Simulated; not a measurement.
**A Si vacancy in rutile SiO2, 71 atoms, charge −4**

Wanted: path and barrier of the jump (PBEsol and HSE06).

Method: density functional theory, PAW datasets, plane waves.

## Step 1: The starting cell

71 atoms (23 Si, 48 O); a = 8.389 Å, b = 8.389 Å, c = 8.036 Å, α = 90.00°, β = 90.00°, γ = 90.00°. All atoms were shaken off their sites by about 0.02 Å along each axis. Defect site 1: (0.500, 0.500, 0.333).

Steps to follow: (2) PBEsol relaxation at the single k point (¼, ¼, ¼), on 1 × NVIDIA GB200 with 8 threads of Arm Neoverse-V2; (3) HSE06 single point at the single k point (¼, ¼, ¼), on 1 × NVIDIA GB200 with 8 threads of Arm Neoverse-V2; (4) PBEsol band at the single k point (¼, ¼, ¼), on 1 × NVIDIA GB200 with 8 threads of Arm Neoverse-V2; (5) HSE06 single point at the single k point (¼, ¼, ¼), on 1 × NVIDIA GB200 with 8 threads of Arm Neoverse-V2.

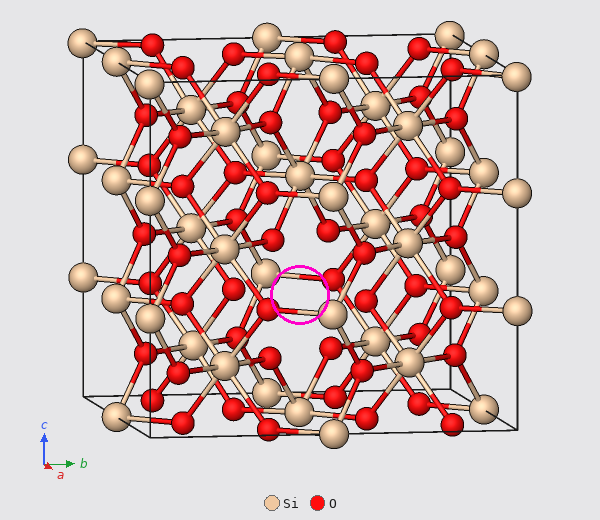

The starting cell, seen slightly off an axis (silicon light orange, oxygen red). Rings mark the defect. Atoms on faces are repeated.

## Step 2: PBEsol relaxation in the fixed cell

File in.yaml:

```yaml
crystal:
  lattice:
    - [8.388693, 0.000000, 0.000000]
    - [0.000000, 8.388693, 0.000000]
    - [0.000000, 0.000000, 8.035643]
  atoms:
    - { symbol: Si, position: [0.001327, 0.997520, 0.994662] }
    - { symbol: Si, position: [0.000215, 0.000012, 0.335362] }
    - { symbol: Si, position: [0.003893, 0.998279, 0.667421] }
    - { symbol: Si, position: [0.996502, 0.501143, 0.999263] }
    - { symbol: Si, position: [0.000153, 0.496841, 0.336229] }
    - { symbol: Si, position: [0.000754, 0.498706, 0.667970] }
    - { symbol: Si, position: [0.496347, 0.000553, 0.000048] }
    - { symbol: Si, position: [0.500105, 0.998617, 0.334013] }
    - { symbol: Si, position: [0.498634, 0.999943, 0.666694] }
    - { symbol: Si, position: [0.499304, 0.497189, 0.003855] }
    - { symbol: Si, position: [0.497843, 0.499915, 0.668647] }
    - { symbol: Si, position: [0.245078, 0.254831, 0.167040] }
    - { symbol: Si, position: [0.250827, 0.247927, 0.497798] }
    - { symbol: Si, position: [0.247113, 0.248303, 0.830283] }
    - { symbol: Si, position: [0.246149, 0.750264, 0.167809] }
    - { symbol: Si, position: [0.251451, 0.749364, 0.499388] }
    - { symbol: Si, position: [0.253619, 0.749287, 0.832030] }
    - { symbol: Si, position: [0.746424, 0.248892, 0.167551] }
    - { symbol: Si, position: [0.745379, 0.249184, 0.495633] }
    - { symbol: Si, position: [0.753184, 0.250090, 0.827404] }
    - { symbol: Si, position: [0.753202, 0.751007, 0.167419] }
    - { symbol: Si, position: [0.754492, 0.746427, 0.503365] }
    - { symbol: Si, position: [0.746016, 0.748279, 0.832662] }
    - { symbol: O, position: [0.152905, 0.160426, 0.003448] }
    - { symbol: O, position: [0.150695, 0.154859, 0.332988] }
    - { symbol: O, position: [0.154439, 0.151738, 0.665513] }
    - { symbol: O, position: [0.155030, 0.657639, 0.002233] }
    - { symbol: O, position: [0.153404, 0.652755, 0.333341] }
    - { symbol: O, position: [0.153627, 0.652506, 0.668448] }
    - { symbol: O, position: [0.657044, 0.151430, 0.998579] }
    - { symbol: O, position: [0.655935, 0.150026, 0.333744] }
    - { symbol: O, position: [0.652567, 0.151261, 0.664010] }
    - { symbol: O, position: [0.654280, 0.652581, 0.999898] }
    - { symbol: O, position: [0.651220, 0.651211, 0.330784] }
    - { symbol: O, position: [0.650894, 0.651786, 0.670398] }
    - { symbol: O, position: [0.347399, 0.346079, 0.996973] }
    - { symbol: O, position: [0.348304, 0.346016, 0.335186] }
    - { symbol: O, position: [0.347342, 0.351119, 0.663442] }
    - { symbol: O, position: [0.347937, 0.851263, 0.001629] }
    - { symbol: O, position: [0.344815, 0.843369, 0.334362] }
    - { symbol: O, position: [0.346460, 0.845316, 0.663641] }
    - { symbol: O, position: [0.850755, 0.349623, 0.998303] }
    - { symbol: O, position: [0.842709, 0.349499, 0.335516] }
    - { symbol: O, position: [0.849910, 0.346731, 0.664472] }
    - { symbol: O, position: [0.845949, 0.850850, 0.000812] }
    - { symbol: O, position: [0.848419, 0.847445, 0.330788] }
    - { symbol: O, position: [0.850139, 0.843421, 0.667190] }
    - { symbol: O, position: [0.098544, 0.401055, 0.167177] }
    - { symbol: O, position: [0.094270, 0.401309, 0.499028] }
    - { symbol: O, position: [0.099545, 0.403171, 0.829709] }
    - { symbol: O, position: [0.094580, 0.899229, 0.166778] }
    - { symbol: O, position: [0.092801, 0.903600, 0.500180] }
    - { symbol: O, position: [0.093861, 0.900990, 0.834501] }
    - { symbol: O, position: [0.596587, 0.399068, 0.168478] }
    - { symbol: O, position: [0.598606, 0.406651, 0.501353] }
    - { symbol: O, position: [0.595085, 0.401295, 0.831996] }
    - { symbol: O, position: [0.595134, 0.903366, 0.166477] }
    - { symbol: O, position: [0.594428, 0.905949, 0.498808] }
    - { symbol: O, position: [0.596875, 0.907035, 0.832091] }
    - { symbol: O, position: [0.402528, 0.096595, 0.165924] }
    - { symbol: O, position: [0.403440, 0.092436, 0.502457] }
    - { symbol: O, position: [0.400816, 0.098120, 0.836414] }
    - { symbol: O, position: [0.404687, 0.600766, 0.170131] }
    - { symbol: O, position: [0.402037, 0.593549, 0.500925] }
    - { symbol: O, position: [0.404126, 0.598848, 0.834178] }
    - { symbol: O, position: [0.902398, 0.094382, 0.169015] }
    - { symbol: O, position: [0.899464, 0.097999, 0.499897] }
    - { symbol: O, position: [0.901429, 0.098930, 0.833983] }
    - { symbol: O, position: [0.898623, 0.595409, 0.164881] }
    - { symbol: O, position: [0.903687, 0.600144, 0.496391] }
    - { symbol: O, position: [0.908815, 0.600167, 0.832393] }
  symmetry: { detect: false }
kpoints:
  mp_grid: { grid: [1, 1, 1], shift: [0.25, 0.25, 0.25] }
hamiltonian:
  xc: pbesol
total_charge: -4
scf:
  occupations: { method: fermi_dirac, width: 0.01 }
relax:
  f_tol: 0.03
  max_steps: 80
  escape_saddle: false
  adjacent_minimum: "off"
output:
  forces: true
  eigenvalues: true
  populations: true
  charged_corrections: { epsilon: 11 }
```

Command:

```
> dft run in.yaml --threads 8 --pin off --max-ram 118750MiB --runs-dir r --events-out ev --progress --plain --backend cuda --devices 0, --max-vram 170GiB
```

Only the run's report was kept, not its log:

| item | value |
| --- | --- |
| plane waves | 10999 |
| k points | 1 |
| bands | 263 |
| electrons | 384 |
| SCF iterations of the last step | 5 |
| free energy (eV) | -41238.9441 |
| E at zero smearing (eV) | -41238.9441 |
| Fermi energy (eV) | 13.020 |
| largest force (eV/Å) | 0.016 on atom 54 |
| monopole term (eV) | 3.591 |

It took 3.4 s on 1 × NVIDIA GB200 with 8 threads of Arm Neoverse-V2, shared host; peak host memory 1.6 GiB.

Step by step:

| accepted step | energy change (eV) | largest force component (eV/Å) | SCF cycles |
| --- | --- | --- | --- |
| 1 | 0.000 | 6.913 | 7 |
| 2 | -3.846 | 4.747 | 6 |
| 3 | -5.997 | 0.528 | 6 |
| 4 | -6.016 | 0.076 | 4 |
| 5 | -6.017 | 0.012 | 5 |

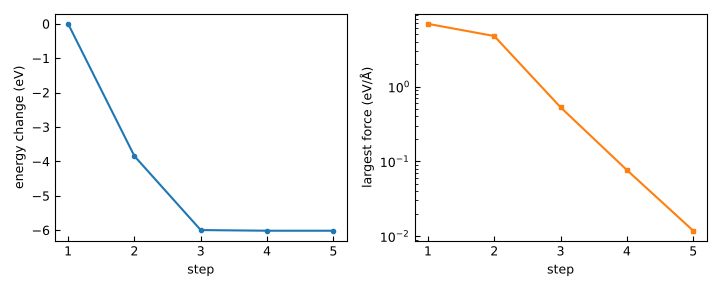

Energy and largest force component along the relaxation.

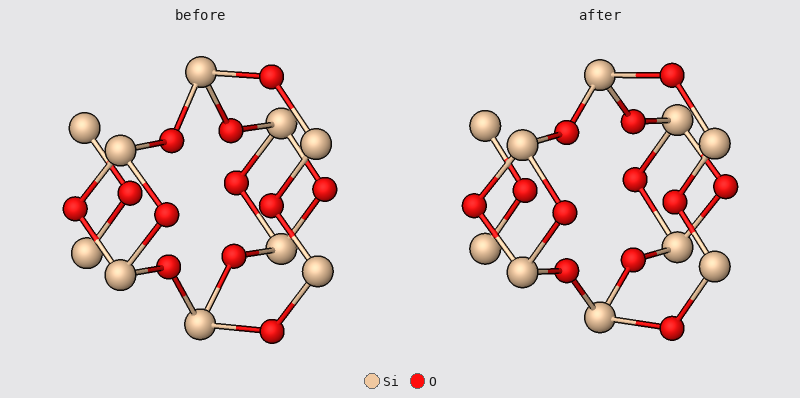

The atoms within about 4 Å of the defect, before and after.

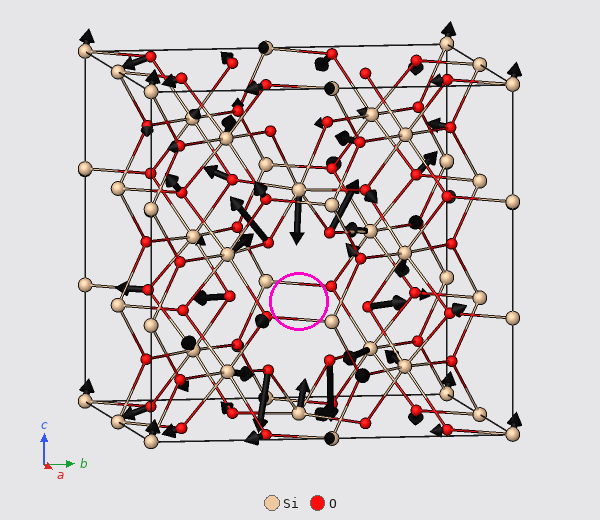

The relaxed cell; black arrows show the larger shifts of the atoms, drawn 10 times longer.

The shell about the vacant site (Å):

| atom | before (Å) | after (Å) | own shift (Å) |
| --- | --- | --- | --- |
| O55 | 1.766 | 1.913 | 0.150 |
| O54 | 1.769 | 1.914 | 0.154 |
| O64 | 1.762 | 1.914 | 0.154 |
| O34 | 1.794 | 1.914 | 0.122 |
| O63 | 1.753 | 1.915 | 0.172 |
| O37 | 1.813 | 1.919 | 0.107 |
| Si11 | 2.695 | 2.565 | 0.130 |
| Si10 | 2.648 | 2.567 | 0.084 |

Top filled level 10.047 eV, lowest empty level 15.993 eV: 5.95 eV apart at the single k point (¼, ¼, ¼).

## Step 3: Single point with HSE06

File in.yaml:

```yaml
crystal:
  lattice:
    - [8.388693, 0.000000, 0.000000]
    - [0.000000, 8.388693, 0.000000]
    - [0.000000, 0.000000, 8.035643]
  atoms:
    - { symbol: Si, position: [0.999759, 0.999888, 0.000937] }
    - { symbol: Si, position: [0.999751, 0.999880, 0.333257] }
    - { symbol: Si, position: [0.999745, 0.999875, 0.665578] }
    - { symbol: Si, position: [0.999761, 0.499884, 0.999704] }
    - { symbol: Si, position: [0.999753, 0.499879, 0.333260] }
    - { symbol: Si, position: [0.999752, 0.499881, 0.666817] }
    - { symbol: Si, position: [0.499756, 0.999884, 0.999706] }
    - { symbol: Si, position: [0.499756, 0.999885, 0.333258] }
    - { symbol: Si, position: [0.499760, 0.999879, 0.666814] }
    - { symbol: Si, position: [0.499756, 0.499891, 0.013938] }
    - { symbol: Si, position: [0.499748, 0.499871, 0.652582] }
    - { symbol: Si, position: [0.252218, 0.252347, 0.171356] }
    - { symbol: Si, position: [0.252195, 0.252323, 0.495196] }
    - { symbol: Si, position: [0.250428, 0.250551, 0.833278] }
    - { symbol: Si, position: [0.258215, 0.741420, 0.165659] }
    - { symbol: Si, position: [0.258218, 0.741413, 0.500858] }
    - { symbol: Si, position: [0.253662, 0.745972, 0.833257] }
    - { symbol: Si, position: [0.741298, 0.258350, 0.165655] }
    - { symbol: Si, position: [0.741289, 0.258344, 0.500858] }
    - { symbol: Si, position: [0.745847, 0.253797, 0.833257] }
    - { symbol: Si, position: [0.747302, 0.747428, 0.171330] }
    - { symbol: Si, position: [0.747293, 0.747417, 0.495169] }
    - { symbol: Si, position: [0.749080, 0.749209, 0.833247] }
    - { symbol: O, position: [0.152864, 0.152994, 0.000178] }
    - { symbol: O, position: [0.147027, 0.147155, 0.333253] }
    - { symbol: O, position: [0.152861, 0.152988, 0.666323] }
    - { symbol: O, position: [0.146870, 0.655686, 0.996538] }
    - { symbol: O, position: [0.151212, 0.653026, 0.333258] }
    - { symbol: O, position: [0.146889, 0.655683, 0.669969] }
    - { symbol: O, position: [0.655555, 0.147006, 0.996536] }
    - { symbol: O, position: [0.652893, 0.151350, 0.333250] }
    - { symbol: O, position: [0.655552, 0.147025, 0.669971] }
    - { symbol: O, position: [0.655289, 0.655423, 0.999766] }
    - { symbol: O, position: [0.661275, 0.661421, 0.333237] }
    - { symbol: O, position: [0.655285, 0.655421, 0.666727] }
    - { symbol: O, position: [0.344224, 0.344343, 0.999801] }
    - { symbol: O, position: [0.338225, 0.338343, 0.333296] }
    - { symbol: O, position: [0.344215, 0.344335, 0.666753] }
    - { symbol: O, position: [0.343961, 0.852735, 0.996545] }
    - { symbol: O, position: [0.346616, 0.848412, 0.333262] }
    - { symbol: O, position: [0.343957, 0.852759, 0.669979] }
    - { symbol: O, position: [0.852622, 0.344084, 0.996543] }
    - { symbol: O, position: [0.848301, 0.346733, 0.333255] }
    - { symbol: O, position: [0.852640, 0.344080, 0.669981] }
    - { symbol: O, position: [0.846645, 0.846770, 0.000197] }
    - { symbol: O, position: [0.852476, 0.852610, 0.333266] }
    - { symbol: O, position: [0.846645, 0.846769, 0.666344] }
    - { symbol: O, position: [0.095035, 0.403050, 0.165579] }
    - { symbol: O, position: [0.095017, 0.403041, 0.500948] }
    - { symbol: O, position: [0.098229, 0.404343, 0.833272] }
    - { symbol: O, position: [0.097662, 0.901984, 0.165124] }
    - { symbol: O, position: [0.097645, 0.901979, 0.501394] }
    - { symbol: O, position: [0.095995, 0.903638, 0.833258] }
    - { symbol: O, position: [0.603654, 0.396030, 0.151056] }
    - { symbol: O, position: [0.603635, 0.396016, 0.515451] }
    - { symbol: O, position: [0.595979, 0.403657, 0.833256] }
    - { symbol: O, position: [0.596592, 0.904614, 0.165572] }
    - { symbol: O, position: [0.596591, 0.904606, 0.500937] }
    - { symbol: O, position: [0.595296, 0.901413, 0.833247] }
    - { symbol: O, position: [0.402920, 0.095161, 0.165580] }
    - { symbol: O, position: [0.402916, 0.095144, 0.500949] }
    - { symbol: O, position: [0.404217, 0.098350, 0.833270] }
    - { symbol: O, position: [0.395872, 0.603749, 0.151064] }
    - { symbol: O, position: [0.395866, 0.603737, 0.515461] }
    - { symbol: O, position: [0.403524, 0.596105, 0.833257] }
    - { symbol: O, position: [0.901861, 0.097789, 0.165123] }
    - { symbol: O, position: [0.901843, 0.097781, 0.501394] }
    - { symbol: O, position: [0.903511, 0.096123, 0.833257] }
    - { symbol: O, position: [0.904489, 0.596718, 0.165572] }
    - { symbol: O, position: [0.904477, 0.596717, 0.500938] }
    - { symbol: O, position: [0.901284, 0.595421, 0.833250] }
  symmetry: { detect: false }
kpoints:
  mp_grid: { grid: [1, 1, 1], shift: [0.25, 0.25, 0.25] }
hamiltonian:
  xc: hse06
total_charge: -4
scf:
  occupations: { method: fermi_dirac, width: 0.01 }
output:
  forces: true
  eigenvalues: true
  populations: true
  charged_corrections: { epsilon: 11 }
  eigenstates: { kpoints: [[0.25, 0.25, 0.25]], e_range: [-6.0, 6.0], localisation: true }
```

Command:

```
> dft run in.yaml --threads 8 --pin off --max-ram 118750MiB --runs-dir r --events-out ev --progress --plain --backend cuda --devices 0, --max-vram 170GiB
```

From the report of the run (the log itself wasn't saved):

| item | value |
| --- | --- |
| plane waves | 10999 |
| k points | 1 |
| bands | 263 |
| electrons | 384 |
| SCF iterations | 15 |
| outer exchange loops | 2 |
| free energy (eV) | -41884.5044 |
| E at zero smearing (eV) | -41884.5044 |
| Fermi energy (eV) | 12.833 |
| largest force (eV/Å) | 0.554 on atom 37 |
| monopole term (eV) | 3.591 |

It took 10 s on 1 × NVIDIA GB200 with 8 threads of Arm Neoverse-V2, shared host; peak host memory 2.5 GiB.

Top filled level 8.799 eV, lowest empty level 16.868 eV: 8.07 eV apart at the single k point (¼, ¼, ¼).

Frontier states and how far they spread:

| level (eV) | spin | filling | atoms sharing it | main element | its share | largest atom |
| --- | --- | --- | --- | --- | --- | --- |
| -0.50 | both | 2.00 | 11.3 | O | 0.94 | O54 (0.12) |
| -0.41 | both | 2.00 | 11.2 | O | 0.97 | O55 (0.14) |
| -0.29 | both | 2.00 | 12.8 | O | 0.96 | O54 (0.11) |
| -0.29 | both | 2.00 | 12.3 | O | 0.95 | O64 (0.13) |
| -0.11 | both | 2.00 | 10.7 | O | 0.96 | O54 (0.14) |
| 0.00 | both | 2.00 | 10.8 | O | 0.96 | O54 (0.15) |
| 8.07 | both | 0.00 | 61.2 | O | 0.53 | – |

The largest force by HSE06 is 0.55 eV/Å, on O37: the geometry is not this level's minimum.

[end of part 1 of 2]
